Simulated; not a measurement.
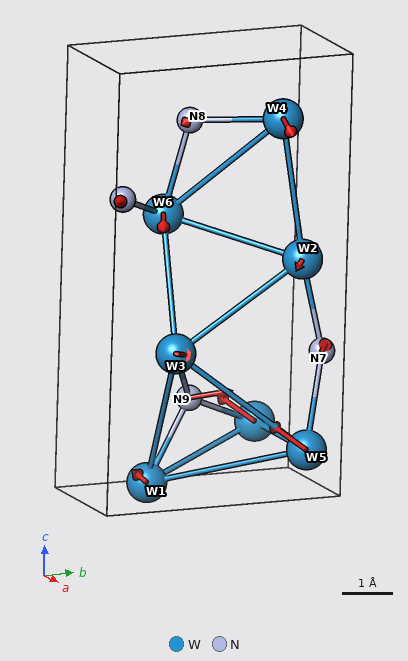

A relaxation of solid W₃N₂ (a generated structure, set up in P1) (coarse preliminary run). The starting structure is drawn; red arrows show the displacements (the part carried along by the change of the cell is left out), 5 times their true length.

Style: ball-and-stick. Shown: the cell of the calculation, slightly off an axis.

These are results of an electronic-structure code, DFT PBE, scalar-relativistic, plane waves, PAW, not measurements. (plane-wave cutoff 420 eV; k-point mesh 6 × 4 × 2; occupations gaussian; smearing width 0.1 eV; no spin polarisation; cell and atoms relaxed; force threshold 0.04 eV/Å; at most 70 steps)

Q: Which element moves most?

A: Tungsten: up to 0.27 Å, against 0.19 Å for nitrogen.

Q: What happened in the run?

A: The largest move relative to the cell is that of a W atom, 0.27 Å in a general direction near [−3 −1 0]. By element the largest moves are W 0.27 Å, N 0.19 Å. The volume changes by −0.8 %, with a 2.816 → 2.803 Å (−0.5 %), b 4.950 → 4.891 Å (−1.2 %), c 9.402 → 9.433 Å (+0.3 %), α 88.5° → 89.0°, β 85.7° → 86.4°, γ 84.7° → 90.7°. Some distances before and after: N–W 2.816 → 2.285 Å, W–W 3.097 → 3.471 Å, W–W 3.524 → 3.227 Å, W–W 3.821 → 3.535 Å. New near contacts form, among them: N–W (2.82 → 2.29 Å). Bond angles that change, for instance: W–N–W 113.6° → 98.8°, W–N–W 146.0° → 160.4°, W–N–W 109.7° → 101.7°. The space group stays P1 (No. 1). Over 9 accepted moves (13 points after the start) the energy falls by 70.6 meV per atom. The largest force component goes from 1.4 to 0.028 eV/Å. The pressure goes from 1.92 to −0.05 GPa. The line search rejected the trial steps at points 5, 8, 11 of the run, counted from 0. At 1 point the geometry stayed and the basis and grid were re-selected for the new cell (energy shift of 0.6 meV per atom at most each time).

Limits of the set-up: the k-point mesh may be coarse for a cell with partly filled bands.

The PBE cell relaxation behind this (10 atoms in its input) took 8.4 min on one thread of Intel Xeon at 2.5 GHz (Skylake/Cascade Lake), with a peak memory of 0.49 GiB. Command: `dft run input.yaml --threads 1 --pin off --max-ram 2560MiB --backend cpu --events-out ev --progress --plain --runs-dir out`. The host was shared, and the program was a development build.
